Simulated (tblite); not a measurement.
# Geometry relaxation of Ge$_{19}$ (part 1 of 2)

Ge$_{19}$, computed with GFN1-xTB geometry optimisation, gas phase (tblite 0.8.0).

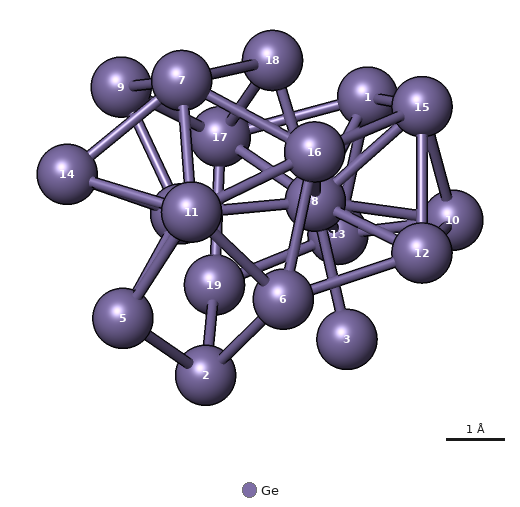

The structure as given in the input (ball-and-stick view, seen at a tilt; atoms are numbered from 1 in the order of the input). Sticks mark near contacts. Bond lengths as drawn: Ge–Ge 2.47 to 2.64 Å.

## Input
```
{"job": {"kind": "relax", "xc": "GFN1-xTB", "basis": "xTB"}, "charge": 0, "multiplicity": 1}
Ge    -0.358400     3.322100    -0.096800
Ge     2.551200    -1.826100     0.367400
Ge     2.226800     0.357100     1.831400
Ge     0.204300    -1.056000    -1.040100
Ge     0.853500    -3.473300    -0.558000
Ge     0.339400    -1.680500     1.526900
Ge    -2.578200    -1.149300    -1.413000
Ge     0.205900     0.878600     0.502200
Ge    -0.961600    -0.135000    -3.067300
Ge     0.681700     2.652500     2.283200
Ge    -1.497200    -2.885100     0.101700
Ge    -0.279300     0.368800     2.973900
Ge     2.104900     2.599700     0.161700
Ge    -0.913200    -2.805400    -2.442100
Ge    -1.803000     2.052200     1.627100
Ge    -1.942000    -0.489200     1.027400
Ge     0.552400     1.670800    -1.935400
Ge    -1.852500     1.281500    -0.989800
Ge     2.459600     0.322200    -0.864900
```

The first line tells a small driver script what to run in tblite; the rest is the geometry in Å.

Hardware: 8 CPU threads, shared host.

Command:
```bash
OMP_NUM_THREADS=8 python <driver script> task.json out
```

## The program's output
```
step      E/eV     max force
  0    -863.13382    1.266
  1    -863.29900    1.211
  2    -864.29848    1.295
  3    -864.43648    1.254
  4    -864.59011    0.781
  5    -864.72181    0.678
  6    -864.83047    0.860
  7    -864.93194    0.849
  8    -864.97207    0.708
  9    -865.03607    0.446
 10    -865.08382    0.391
 11    -865.11025    0.459
 12    -865.13853    0.462
 13    -865.18953    0.450
 14    -865.23426    0.394
 15    -865.26460    0.399
 16    -865.28916    0.392
 17    -865.31884    0.421
 18    -865.36353    0.428
 19    -865.40764    0.509
 20    -865.44095    0.410
 21    -865.46239    0.309
 22    -865.48159    0.316
 23    -865.51951    0.358
 24    -865.55864    0.371
 25    -865.58831    0.421
 26    -865.62020    0.504
 27    -865.65401    0.537
 28    -865.68207    0.509
 29    -865.71021    0.411
 30    -865.72959    0.320
 31    -865.74227    0.250
 32    -865.75654    0.278
 33    -865.76942    0.303
 34    -865.78271    0.323
 35    -865.79304    0.219
 36    -865.80188    0.190
 37    -865.80852    0.198
 38    -865.82588    0.278
 39    -865.83510    0.258
 40    -865.84222    0.198
 41    -865.84824    0.191
 42    -865.85589    0.176
 43    -865.86499    0.200
 44    -865.87266    0.185
 45    -865.87861    0.161
 46    -865.88411    0.176
 47    -865.89108    0.184
 48    -865.89881    0.186
 49    -865.90523    0.177
 50    -865.91164    0.209
 51    -865.92140    0.208
 52    -865.93564    0.272
 53    -865.95637    0.322
 54    -865.97529    0.265
 55    -865.98620    0.210
 56    -865.99803    0.222
 57    -866.01707    0.251
 58    -866.03281    0.211
 59    -866.04281    0.184
 60    -866.05044    0.170
 61    -866.05966    0.200
 62    -866.06999    0.182
 63    -866.07781    0.142
 64    -866.08204    0.142
 65    -866.08528    0.134
 66    -866.08962    0.110
 67    -866.09667    0.152
 68    -866.10272    0.194
 69    -866.10738    0.185
 70    -866.11222    0.143
 71    -866.11942    0.153
 72    -866.12956    0.185
 73    -866.14084    0.274
 74    -866.15272    0.326
 75    -866.16980    0.375
 76    -866.19948    0.317
 77    -866.22891    0.303
 78    -866.24092    0.261
 79    -866.25508    0.287
 80    -866.26302    0.244
 81    -866.27467    0.183
 82    -866.28632    0.139
 83    -866.29748    0.154
 84    -866.30333    0.142
 85    -866.30737    0.131
 86    -866.31250    0.109
 87    -866.31841    0.126
 88    -866.32291    0.152
 89    -866.32714    0.172
 90    -866.33216    0.141
 91    -866.33732    0.139
 92    -866.34114    0.133
 93    -866.34367    0.118
 94    -866.34639    0.125
 95    -866.35019    0.111
 96    -866.35449    0.104
 97    -866.35786    0.105
 98    -866.36008    0.104
 99    -866.36241    0.104
100    -866.36597    0.112
101    -866.37076    0.134
102    -866.37666    0.186
103    -866.38554    0.305
104    -866.37459    0.533
105    -866.40459    0.430
106    -866.42114    0.447
107    -866.46007    0.480
108    -866.51918    0.440
109    -866.57296    0.453
110    -866.60944    0.450
111    -866.63030    0.405
112    -866.68474    0.346
113    -866.73499    0.467
114    -866.77462    0.466
115    -866.80573    0.410
116    -866.83484    0.402
117    -866.88509    0.396
118    -866.95119    0.436
119    -866.98927    0.391
120    -867.01372    0.364
121    -867.03393    0.279
122    -867.05269    0.223
123    -867.07057    0.208
124    -867.08044    0.211
125    -867.08623    0.217
126    -867.09346    0.193
127    -867.10764    0.179
128    -867.12404    0.191
129    -867.13818    0.236
130    -867.14828    0.245
131    -867.15687    0.224
132    -867.16951    0.259
133    -867.18787    0.249
134    -867.20418    0.260
135    -867.21540    0.250
136    -867.22296    0.235
137    -867.23182    0.201
138    -867.24336    0.160
139    -867.25334    0.168
140    -867.25828    0.189
141    -867.26063    0.137
142    -867.26298    0.083
143    -867.26632    0.074
144    -867.26792    0.065
145    -867.26861    0.049
146    -867.26917    0.048
147    -867.27013    0.057
148    -867.27141    0.058
149    -867.27260    0.052
150    -867.27338    0.046
151    -867.27384    0.039
152    -867.27423    0.033
153    -867.27465    0.031
154    -867.27509    0.030
155    -867.27550    0.029
156    -867.27577    0.022
157    -867.27592    0.026
158    -867.27603    0.028
159    -867.27615    0.028
160    -867.27632    0.027
161    -867.27650    0.025
162    -867.27661    0.024
163    -867.27668    0.021
164    -867.27676    0.018
```

## Trajectory as extended XYZ (Å, eV, eV/Å), 24 frames, from step=0 to step=164
```
19
Properties=species:S:1:pos:R:3:forces:R:3 step=0 energy=-863.13382
Ge   -0.3584    3.3221   -0.0968    0.2190   0.3560  -0.1170
Ge    2.5512   -1.8261    0.3674   -0.0060   0.0290   0.1370
Ge    2.2268    0.3571    1.8314    0.1830   0.1940  -0.0190
Ge    0.2043   -1.0560   -1.0401    0.9780  -0.5240  -0.6090
Ge    0.8535   -3.4733   -0.5580   -0.3560  -0.3230  -1.0980
Ge    0.3394   -1.6805    1.5269   -0.3910  -0.3420   0.9280
Ge   -2.5782   -1.1493   -1.4130   -0.9260  -0.0160  -0.1540
Ge    0.2059    0.8786    0.5022   -0.2740   0.0510   0.2490
Ge   -0.9616   -0.1350   -3.0673    0.3950  -0.5550  -0.1010
Ge    0.6817    2.6525    2.2832   -0.1010   0.4710   0.0290
Ge   -1.4972   -2.8851    0.1017    0.1390  -0.8030   0.4420
Ge   -0.2793    0.3688    2.9739    0.7270   0.2510   0.2630
Ge    2.1049    2.5997    0.1617    0.3160   0.2330   1.0540
Ge   -0.9132   -2.8054   -2.4421    0.5900   0.2320   0.0980
Ge   -1.8030    2.0522    1.6271   -0.0480   0.3400   0.1930
Ge   -1.9420   -0.4892    1.0274   -0.8620  -0.0220  -0.2890
Ge    0.5524    1.6708   -1.9354   -0.3360  -0.0420  -0.6380
Ge   -1.8525    1.2815   -0.9898   -0.5580   0.5600   0.2650
Ge    2.4596    0.3222   -0.8649    0.3110  -0.0880  -0.6310
19
Properties=species:S:1:pos:R:3:forces:R:3 step=1 energy=-863.29900
Ge   -0.3553    3.3271   -0.0985    0.2280   0.2940  -0.1140
Ge    2.5511   -1.8257    0.3694   -0.0870   0.0320   0.1200
Ge    2.2295    0.3599    1.8311    0.1580   0.1890  -0.0450
Ge    0.2182   -1.0635   -1.0488    1.0000  -0.4400  -0.5240
Ge    0.8484   -3.4779   -0.5737   -0.3260  -0.3060  -1.0190
Ge    0.3338   -1.6854    1.5401   -0.3780  -0.2880   0.8370
Ge   -2.5914   -1.1495   -1.4152   -0.7970  -0.0280  -0.1320
Ge    0.2020    0.8793    0.5058   -0.2680   0.0210   0.1790
Ge   -0.9560   -0.1429   -3.0687    0.3430  -0.5420  -0.0520
Ge    0.6803    2.6592    2.2836   -0.1120   0.4550   0.0320
Ge   -1.4952   -2.8966    0.1080    0.1470  -0.6900   0.3970
Ge   -0.2690    0.3724    2.9776    0.6930   0.2340   0.2200
Ge    2.1095    2.6030    0.1767    0.2810   0.1600   0.9940
Ge   -0.9047   -2.8021   -2.4407    0.5280   0.2280   0.0840
Ge   -1.8037    2.0570    1.6298   -0.0260   0.3040   0.1740
Ge   -1.9543   -0.4895    1.0233   -0.7850  -0.0130  -0.3050
Ge    0.5476    1.6701   -1.9445   -0.3420  -0.0730  -0.5470
Ge   -1.8604    1.2895   -0.9861   -0.4970   0.5180   0.2770
Ge    2.4640    0.3209   -0.8739    0.2400  -0.0540  -0.5760
19
Properties=species:S:1:pos:R:3:forces:R:3 step=2 energy=-864.29848
Ge   -0.3178    3.3760   -0.1173    0.3170  -0.2030  -0.0020
Ge    2.5375   -1.8205    0.3893   -0.6010   0.0920  -0.0050
Ge    2.2558    0.3911    1.8239   -0.0490   0.1050  -0.2030
Ge    0.3828   -1.1367   -1.1358    1.2170   0.4280   0.1140
Ge    0.7945   -3.5285   -0.7422    0.1110  -0.4440  -0.0960
Ge    0.2714   -1.7333    1.6787   -0.3080   0.1680   0.0520
Ge   -2.7237   -1.1540   -1.4372    0.2450  -0.0690  -0.0200
Ge    0.1578    0.8831    0.5358   -0.2150  -0.0710  -0.2620
Ge   -0.8990   -0.2324   -3.0777   -0.1450  -0.3240   0.2450
Ge    0.6619    2.7343    2.2889   -0.2660   0.3140   0.0840
Ge   -1.4710   -3.0111    0.1738    0.2460   0.1700   0.0700
Ge   -0.1545    0.4110    3.0143    0.3970   0.0560  -0.0650
Ge    2.1560    2.6300    0.3410    0.0580  -0.2960   0.3400
Ge   -0.8172   -2.7644   -2.4267   -0.3830   0.0370  -0.3280
Ge   -1.8082    2.1073    1.6586    0.1310  -0.0130  -0.0320
Ge   -2.0842   -0.4918    0.9732   -0.1480   0.0410  -0.3760
Ge    0.4912    1.6584   -2.0355   -0.3930  -0.2760   0.1630
Ge   -1.9428    1.3751   -0.9405    0.0570   0.1330   0.3810
Ge    2.5042    0.3118   -0.9692   -0.2690   0.1530  -0.0600
19
Properties=species:S:1:pos:R:3:forces:R:3 step=3 energy=-864.43648
Ge   -0.3011    3.3872   -0.1229    0.3340  -0.2940   0.0430
Ge    2.5232   -1.8174    0.3952   -0.6330   0.0940  -0.0110
Ge    2.2628    0.4022    1.8183   -0.0940   0.0630  -0.2070
Ge    0.4530   -1.1510   -1.1599    1.1290   0.5210   0.1590
Ge    0.7804   -3.5516   -0.7941    0.2380  -0.5030   0.1950
Ge    0.2473   -1.7447    1.7211   -0.2900   0.2480  -0.1430
Ge   -2.7591   -1.1565   -1.4442    0.4570  -0.0750  -0.0160
Ge    0.1408    0.8831    0.5404   -0.1840  -0.0550  -0.3050
Ge   -0.8845   -0.2646   -3.0763   -0.2590  -0.2510   0.2590
Ge    0.6518    2.7621    2.2920   -0.3340   0.2740   0.1140
Ge   -1.4595   -3.0426    0.1948    0.2750   0.3260   0.0080
Ge   -0.1135    0.4235    3.0242    0.3240   0.0140  -0.1080
Ge    2.1710    2.6332    0.3959    0.0450  -0.3340   0.1260
Ge   -0.7980   -2.7526   -2.4285   -0.6510   0.0480  -0.4310
Ge   -1.8073    2.1222    1.6667    0.1450  -0.0700  -0.0700
Ge   -2.1257   -0.4918    0.9517   -0.0110   0.0280  -0.3660
Ge    0.4675    1.6502   -2.0599   -0.3800  -0.2920   0.3080
Ge   -1.9665    1.4030   -0.9203    0.1840   0.0420   0.3870
Ge    2.5117    0.3116   -0.9987   -0.2940   0.2150   0.0590
19
Properties=species:S:1:pos:R:3:forces:R:3 step=4 energy=-864.59011
Ge   -0.2754    3.3936   -0.1280    0.3410  -0.3340   0.0880
Ge    2.4946   -1.8119    0.4017   -0.5560   0.0560   0.0330
Ge    2.2686    0.4158    1.8080   -0.1280   0.0010  -0.1730
Ge    0.5544   -1.1566   -1.1843    0.7090   0.2880   0.0330
Ge    0.7701   -3.5884   -0.8470    0.2340  -0.4020   0.3790
Ge    0.2144   -1.7524    1.7652   -0.2620   0.2840  -0.3400
Ge   -2.7892   -1.1608   -1.4526    0.6050  -0.0970  -0.0430
Ge    0.1182    0.8824    0.5396   -0.1200  -0.0400  -0.2920
Ge   -0.8739   -0.3057   -3.0697   -0.3390  -0.1530   0.2250
Ge    0.6331    2.7990    2.2980   -0.3940   0.2260   0.1350
Ge   -1.4408   -3.0711    0.2184    0.2910   0.4150  -0.0370
Ge   -0.0608    0.4377    3.0332    0.2400  -0.0180  -0.1480
Ge    2.1890    2.6302    0.4592    0.0410  -0.3030  -0.0990
Ge   -0.7912   -2.7383   -2.4399   -0.7080   0.1200  -0.3070
Ge   -1.8034    2.1373    1.6742    0.1250  -0.0970  -0.0700
Ge   -2.1722   -0.4913    0.9203    0.1180  -0.0150  -0.3030
Ge    0.4333    1.6350   -2.0808   -0.3270  -0.2760   0.4200
Ge   -1.9889    1.4350   -0.8897    0.2760  -0.0220   0.3460
Ge    2.5145    0.3160   -1.0304   -0.1460   0.3660   0.1540
19
Properties=species:S:1:pos:R:3:forces:R:3 step=5 energy=-864.72181
Ge   -0.2474    3.3894   -0.1296    0.3340  -0.2790   0.1060
Ge    2.4584   -1.8062    0.4072   -0.3670  -0.0330   0.1410
Ge    2.2696    0.4259    1.7956   -0.1270  -0.0600  -0.1090
Ge    0.6493   -1.1518   -1.2006    0.0250  -0.1740  -0.2150
Ge    0.7687   -3.6265   -0.8764    0.0520  -0.1390   0.3110
Ge    0.1831   -1.7504    1.7890   -0.2270   0.2650  -0.4520
Ge   -2.7955   -1.1665   -1.4598    0.6020  -0.1440  -0.1000
Ge    0.0981    0.8808    0.5311   -0.0250  -0.0490  -0.2170
Ge   -0.8750   -0.3401   -3.0587   -0.3330  -0.0260   0.1440
Ge    0.6092    2.8322    2.3058   -0.3800   0.1830   0.1110
Ge   -1.4193   -3.0812    0.2349    0.2590   0.3910  -0.0480
Ge   -0.0156    0.4478    3.0359    0.1610  -0.0210  -0.1720
Ge    2.2032    2.6197    0.5038    0.0230  -0.2020  -0.2090
Ge   -0.8048   -2.7252   -2.4569   -0.4770   0.0780   0.0320
Ge   -1.7971    2.1458    1.6777    0.0690  -0.0810  -0.0090
Ge   -2.2035   -0.4912    0.8890    0.1930  -0.0740  -0.1840
Ge    0.3992    1.6165   -2.0852   -0.2450  -0.2330   0.4330
Ge   -1.9982    1.4580   -0.8578    0.2720  -0.0260   0.2490
Ge    2.5120    0.3284   -1.0497    0.1890   0.6230   0.1900
19
Properties=species:S:1:pos:R:3:forces:R:3 step=6 energy=-864.83047
Ge   -0.2273    3.3757   -0.1264    0.3080  -0.1390   0.0880
Ge    2.4294   -1.8038    0.4112   -0.1860  -0.1080   0.2180
Ge    2.2648    0.4278    1.7863   -0.0900  -0.0750  -0.0480
Ge    0.6921   -1.1434   -1.2049   -0.3780  -0.4710  -0.4110
Ge    0.7747   -3.6475   -0.8705   -0.1400   0.0800   0.1080
Ge    0.1657   -1.7384    1.7798   -0.1880   0.2240  -0.4300
Ge   -2.7726   -1.1724   -1.4638    0.4360  -0.1960  -0.1340
Ge    0.0898    0.8782    0.5178    0.0690  -0.0900  -0.1010
Ge   -0.8886   -0.3524   -3.0476   -0.2380   0.0460   0.0540
Ge    0.5888    2.8485    2.3122   -0.2890   0.1520   0.0540
Ge   -1.4034   -3.0668    0.2369    0.1810   0.2890  -0.0440
Ge    0.0034    0.4494    3.0300    0.1090   0.0100  -0.1520
Ge    2.2072    2.6058    0.5098    0.0000  -0.1050  -0.1510
Ge   -0.8324   -2.7204   -2.4686   -0.1790  -0.0270   0.3120
Ge   -1.7911    2.1439    1.6766    0.0080  -0.0510   0.0820
Ge   -2.2049   -0.4922    0.8710    0.1780  -0.1140  -0.0620
Ge    0.3789    1.6013   -2.0692   -0.1610  -0.1880   0.3200
Ge   -1.9895    1.4625   -0.8377    0.1550   0.0200   0.1360
Ge    2.5093    0.3498   -1.0474    0.4040   0.7410   0.1610
19
Properties=species:S:1:pos:R:3:forces:R:3 step=7 energy=-864.93194
Ge   -0.2061    3.3542   -0.1193    0.2470   0.0920   0.0440
Ge    2.3997   -1.8047    0.4174   -0.0140  -0.1370   0.2160
Ge    2.2551    0.4241    1.7774   -0.0150  -0.0530   0.0210
Ge    0.7037   -1.1368   -1.2075   -0.3910  -0.5360  -0.5300
Ge    0.7834   -3.6589   -0.8426   -0.2710   0.2100  -0.1340
Ge    0.1530   -1.7161    1.7445   -0.1180   0.1700  -0.2950
Ge   -2.7256   -1.1820   -1.4679    0.0670  -0.2420  -0.1170
Ge    0.0893    0.8730    0.4995    0.1740  -0.1580   0.0760
Ge   -0.9134   -0.3517   -3.0350   -0.0460   0.0670  -0.0850
Ge    0.5659    2.8579    2.3185   -0.1560   0.1280  -0.0070
Ge   -1.3876   -3.0328    0.2297    0.0430   0.0900  -0.0280
Ge    0.0095    0.4465    3.0166    0.0570   0.0740  -0.0740
Ge    2.2050    2.5870    0.4925    0.0080  -0.0010   0.0200
Ge   -0.8724   -2.7218   -2.4739    0.1260  -0.1270   0.4630
Ge   -1.7849    2.1347    1.6740   -0.0600  -0.0170   0.1950
Ge   -2.1863   -0.4954    0.8592    0.0750  -0.1280   0.0750
Ge    0.3633    1.5842   -2.0362   -0.0440  -0.1350   0.0790
Ge   -1.9682    1.4568   -0.8217   -0.0730   0.1120   0.0090
Ge    2.5109    0.3877   -1.0300    0.3900   0.5900   0.0690
19
Properties=species:S:1:pos:R:3:forces:R:3 step=8 energy=-864.97207
Ge   -0.1922    3.3477   -0.1160    0.2040   0.1680   0.0290
Ge    2.3863   -1.8070    0.4237    0.0370  -0.1060   0.1720
Ge    2.2514    0.4225    1.7737    0.0290  -0.0530   0.0480
Ge    0.7076   -1.1432   -1.2187   -0.2380  -0.4290  -0.5100
Ge    0.7819   -3.6620   -0.8364   -0.2560   0.1980  -0.1800
Ge    0.1443   -1.7048    1.7280   -0.0700   0.1560  -0.2230
Ge   -2.7077   -1.1902   -1.4718   -0.0970  -0.2420  -0.0840
Ge    0.0909    0.8682    0.4937    0.1910  -0.1660   0.1290
Ge   -0.9233   -0.3526   -3.0312    0.0310   0.0760  -0.1590
Ge    0.5532    2.8657    2.3213   -0.1090   0.1180  -0.0240
Ge   -1.3797   -3.0195    0.2276   -0.0420  -0.0050  -0.0230
Ge    0.0156    0.4474    3.0107    0.0220   0.1010  -0.0240
Ge    2.2053    2.5794    0.4893    0.0240   0.0480   0.0820
Ge   -0.8859   -2.7235   -2.4690    0.1840  -0.1760   0.4300
Ge   -1.7833    2.1315    1.6768   -0.0720  -0.0160   0.2190
Ge   -2.1802   -0.4988    0.8542    0.0280  -0.1170   0.1150
Ge    0.3546    1.5743   -2.0231    0.0160  -0.1120  -0.0120
Ge   -1.9623    1.4582   -0.8136   -0.1410   0.1440  -0.0170
Ge    2.5179    0.4124   -1.0237    0.2590   0.4130   0.0310
19
Properties=species:S:1:pos:R:3:forces:R:3 step=21 energy=-865.46239
Ge    0.0243    3.4101   -0.1662    0.1870   0.0980  -0.0120
Ge    2.2805   -1.8073    0.3874   -0.0530   0.0440  -0.1940
Ge    2.3269    0.3511    1.7622   -0.0340  -0.0780  -0.0940
Ge    1.0447   -1.3062   -1.8086    0.1160   0.0480   0.0630
Ge    0.6919   -3.6460   -0.7758    0.1330  -0.0170   0.1820
Ge    0.0182   -1.4461    1.5778   -0.0880  -0.1290   0.1140
Ge   -2.7884   -1.4383   -1.5322    0.0600  -0.0190  -0.0580
Ge    0.1691    0.9157    0.5193    0.0220   0.0660   0.0220
Ge   -0.8549   -0.5786   -3.1449    0.0470   0.2600  -0.1120
Ge    0.4053    3.0468    2.3246   -0.1720   0.0070  -0.0970
Ge   -1.5064   -3.0925    0.1917   -0.0730   0.2630   0.1450
Ge    0.1108    0.6612    3.0422    0.1510  -0.1890   0.1550
Ge    2.3019    2.6390    0.7829    0.0080   0.0010  -0.1070
Ge   -1.0026   -2.8884   -2.3547   -0.0240  -0.2470  -0.0360
Ge   -1.8380    1.9299    1.9650   -0.0440  -0.1460   0.0690
Ge   -2.2137   -0.5866    0.7293    0.0300   0.0860   0.0080
Ge    0.2568    1.4122   -1.9923   -0.0440   0.0250  -0.0190
Ge   -1.8927    1.7744   -0.5541   -0.1320  -0.0030  -0.0870
Ge    2.4607    0.6550   -0.9582   -0.0890  -0.0700   0.0580
```

The GFN1-xTB geometry optimisation behind this (19 atoms in its input) took 11 s of wall time on 8 threads of Arm Neoverse V1, with a peak memory of 0.16 GiB. The machine was shared with other jobs.
